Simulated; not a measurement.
# Which metal contacts 2H-WS2? The Schottky-Mott estimate

If a metal and one layer of 2H-WS2 lined up by their vacuum levels alone, the barrier for electrons would be the work function less the affinity, and that for holes the ionisation energy less the work function. What does that give for common contact metals?

How it was computed: unnamed code, plane waves with PAW datasets (the program's set soft_2), PBE. Layers: cell and atoms relaxed with a dispersion term, band edges read against the vacuum level. Here the gap is 1.92 eV, the ionisation energy 5.69 eV and the affinity 3.77 eV. Metals: relaxed slabs of 7 layers at the tabulated experimental lattice constant, Fermi-Dirac smearing of 0.1 eV, Ni with spin. Labels allow 0.1 eV either way.

What came out:

| metal | work function (eV) | barrier for electrons (eV) | barrier for holes (eV) | by the rule |
| --- | --- | --- | --- | --- |
| Sc(0001) | 3.59 | −0.18 | 2.10 | no barrier for electrons |
| Al(111) | 4.03 | 0.26 | 1.66 | favours electrons |
| Hf(0001) | 4.33 | 0.56 | 1.36 | favours electrons |
| Ti(0001) | 4.37 | 0.60 | 1.32 | favours electrons |
| Ag(111) | 4.49 | 0.72 | 1.20 | favours electrons |
| Mo(110) | 4.56 | 0.79 | 1.13 | favours electrons |
| Cu(111) | 4.82 | 1.05 | 0.87 | mid-gap |
| W(110) | 4.84 | 1.07 | 0.85 | favours holes |
| Ru(0001) | 5.01 | 1.24 | 0.68 | favours holes |
| Ni(111) | 5.06 | 1.29 | 0.63 | favours holes |
| Pd(111) | 5.24 | 1.47 | 0.45 | favours holes |
| Au(111) | 5.27 | 1.50 | 0.42 | favours holes |
| Pt(111) | 5.71 | 1.94 | −0.02 | at the valence edge |

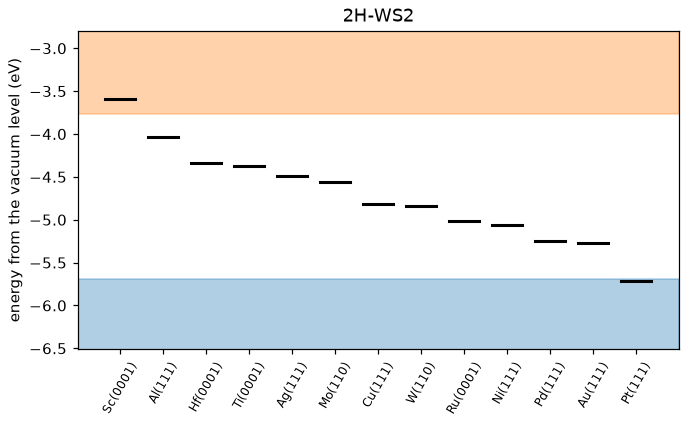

Fermi levels of the metals (black) against the layer's valence band (blue) and conduction band (orange).

**Reading.** By the rule the Fermi level lies over the conduction edge for 1, inside the gap for 11 and under the valence edge for 1 of the 13 metals. The middle of the gap lies 4.73 eV under the vacuum level: metals with a smaller work function favour electrons, those with a larger one holes. Worked for Cu(111): 4.82 − 3.77 = 1.05 eV and 5.69 − 4.82 = 0.87 eV, which add up to the gap, 1.92 eV.

**Limits.** This is the limit without any interaction. A real contact lowers the metal's work function by compressing its electron tail, moves charge and can pin the Fermi level, so barriers at bonded contacts depend far less on the metal; van der Waals contacts come nearer to the rule. The layer is built from a prototype, and its stability was not tested. PBE gaps usually lie under quasiparticle gaps, which makes the two barriers together too small, and a missing barrier can be an artefact of that. Spin-orbit coupling is left out; in such layers it splits the valence bands and can move the edges by a tenth of an eV or more. The table is a selection: not every member that was run is listed.

Wall times in the study that this comes from, which may hold more runs than are used here, on shared hosts:

| run | level | formula | atoms | k-mesh | cutoff | hardware | runs | wall time |
| --- | --- | --- | --- | --- | --- | --- | --- | --- |
| cell relaxation | PBE-D3(BJ) | WS2 | 3 | 12×12×1 | 420 eV | 2 threads of Arm Neoverse V2 | 1 | 36 s |
| SCF, bands and DOS | PBE-D3(BJ) | WS2 | 3 | 18×18×1 | 420 eV | 2 threads of Arm Neoverse V2 | 1 | 11 s |
| SCF and bands | PBE-D3(BJ) | WS2 | 3 | 18×18×1 | 420 eV | 2 threads of Arm Neoverse V2 | 2 | 11 to 12 s each |
| SCF | PBE | Sc | 7 | 14×14×1 | 420 eV to 1350 eV | 2 threads of Intel Xeon 6975P-C (Granite Rapids) | 3 | 40 s to 3.2 min each |
| SCF | LDA | Sc | 7 | 14×14×1 | 420 eV to 1061.2 eV | 2 threads of Intel Xeon 6975P-C (Granite Rapids) | 2 | 42 s to 3.1 min each |
| SCF | PBEsol | Sc | 7 | 14×14×1 | 420 eV | 2 threads of Intel Xeon 6975P-C (Granite Rapids) | 1 | 42 s |
| SCF | RPBE | Sc | 7 | 14×14×1 | 420 eV | 2 threads of Intel Xeon 6975P-C (Granite Rapids) | 1 | 43 s |
| SCF | r2SCAN | Sc | 7 | 14×14×1 | 500 eV | 2 threads of Intel Xeon 6975P-C (Granite Rapids) | 1 | 67 s |
| relaxation of atoms | PBE | Sc | 7 | 14×14×1 | 420 eV | 2 threads of Intel Xeon 6975P-C (Granite Rapids) | 1 | 50 s |
| SCF | PBE | Al | 7 | 16×16×1 | 420 eV to 570 eV | 2 threads of Arm Neoverse V2 | 3 | 8.6 to 12 s each |
| SCF | LDA | Al | 7 | 16×16×1 | 420 eV to 598.7 eV | 2 threads of Arm Neoverse V2 | 2 | 8.1 to 12 s each |
| SCF | PBEsol | Al | 7 | 16×16×1 | 420 eV | 2 threads of Arm Neoverse V2 | 1 | 7.6 s |
| SCF | RPBE | Al | 7 | 16×16×1 | 420 eV | 2 threads of Arm Neoverse V2 | 1 | 7.6 s |
| SCF | r2SCAN | Al | 7 | 16×16×1 | 500 eV | 2 threads of Arm Neoverse V2 | 1 | 16 s |
| relaxation of atoms | PBE | Al | 7 | 16×16×1 | 420 eV | 2 threads of Arm Neoverse V2 | 1 | 13 s |
| SCF | PBE | Hf | 7 | 15×15×1 | 420 eV to 1230 eV | 4 threads of Intel Xeon 6975P-C (Granite Rapids) | 3 | 51 s to 2.9 min each |
| SCF | LDA | Hf | 7 | 15×15×1 | 420 eV to 789.1 eV | 4 threads of Intel Xeon 6975P-C (Granite Rapids) | 2 | 45 to 48 s each |
| SCF | PBEsol | Hf | 7 | 15×15×1 | 420 eV | 4 threads of Intel Xeon 6975P-C (Granite Rapids) | 1 | 49 s |
| SCF | RPBE | Hf | 7 | 15×15×1 | 420 eV | 4 threads of Intel Xeon 6975P-C (Granite Rapids) | 1 | 49 s |
| SCF | r2SCAN | Hf | 7 | 15×15×1 | 500 eV | 4 threads of Intel Xeon 6975P-C (Granite Rapids) | 1 | 85 s |
| relaxation of atoms | PBE | Hf | 7 | 15×15×1 | 420 eV | 4 threads of Intel Xeon 6975P-C (Granite Rapids) | 1 | 2.8 min |
| SCF | PBE, spin-orbit | Hf | 7 | 15×15×1 | 420 eV | 4 threads of Intel Xeon 6975P-C (Granite Rapids) | 1 | 5.3 min |
| SCF | PBE | Ti | 7 | 16×16×1 | 420 eV to 1230 eV | 2 threads of Arm Neoverse N1 | 3 | 63 s to 7.6 min each |
| SCF | LDA | Ti | 7 | 16×16×1 | 420 eV to 1142.9 eV | 2 threads of Arm Neoverse N1 | 2 | 63 s to 6.5 min each |
| SCF | PBEsol | Ti | 7 | 16×16×1 | 420 eV | 2 threads of Arm Neoverse N1 | 1 | 62 s |
| SCF | RPBE | Ti | 7 | 16×16×1 | 420 eV | 2 threads of Arm Neoverse N1 | 1 | 60 s |
| SCF | r2SCAN | Ti | 7 | 16×16×1 | 500 eV | 2 threads of Arm Neoverse N1 | 1 | 2.1 min |
| relaxation of atoms | PBE | Ti | 7 | 16×16×1 | 420 eV | 2 threads of Arm Neoverse N1 | 1 | 3.1 min |
| SCF | PBE | various | 7 | 16×16×1 to 18×18×1 | 420 eV to 1800 eV | 4 threads of Arm Neoverse N1 | 24 | 37 s to 23 min each |
| SCF | LDA | various | 7 | 16×16×1 to 18×18×1 | 420 eV to 1251.7 eV | 4 threads of Arm Neoverse N1 | 16 | 36 s to 5.9 min each |
| SCF | PBEsol | various | 7 | 16×16×1 to 18×18×1 | 420 eV | 4 threads of Arm Neoverse N1 | 8 | 37 s to 1.7 min each |
| SCF | RPBE | various | 7 | 16×16×1 to 18×18×1 | 420 eV | 4 threads of Arm Neoverse N1 | 8 | 36 s to 1.7 min each |
| SCF | r2SCAN | various | 7 | 16×16×1 to 18×18×1 | 500 eV | 4 threads of Arm Neoverse N1 | 8 | 73 s to 3.1 min each |
| relaxation of atoms | PBE | various | 7 | 16×16×1 to 18×18×1 | 420 eV | 4 threads of Arm Neoverse N1 | 8 | 82 s to 4.4 min each |
| SCF | PBE, spin-orbit | various | 7 | 16×16×1 to 17×17×1 | 420 eV | 4 threads of Arm Neoverse N1 | 7 | 4.8 to 13 min each |
| SCF | PBE, spin-polarised | Ni | 7 | 19×19×1 | 420 eV to 1400 eV | 4 threads of Arm Neoverse N1 | 2 | 2.9 to 15 min each |
| SCF | LDA, spin-polarised | Ni | 7 | 19×19×1 | 420 eV to 1333.4 eV | 4 threads of Arm Neoverse N1 | 2 | 3.7 to 14 min each |
| SCF | PBEsol, spin-polarised | Ni | 7 | 19×19×1 | 420 eV | 4 threads of Arm Neoverse N1 | 1 | 2.9 min |
| SCF | RPBE, spin-polarised | Ni | 7 | 19×19×1 | 420 eV | 4 threads of Arm Neoverse N1 | 1 | 2.8 min |
| SCF | r2SCAN, spin-polarised | Ni | 7 | 19×19×1 | 500 eV | 4 threads of Arm Neoverse N1 | 1 | 34 min |
| relaxation of atoms | PBE, spin-polarised | Ni | 7 | 19×19×1 | 420 eV | 4 threads of Arm Neoverse N1 | 1 | 4.9 min |
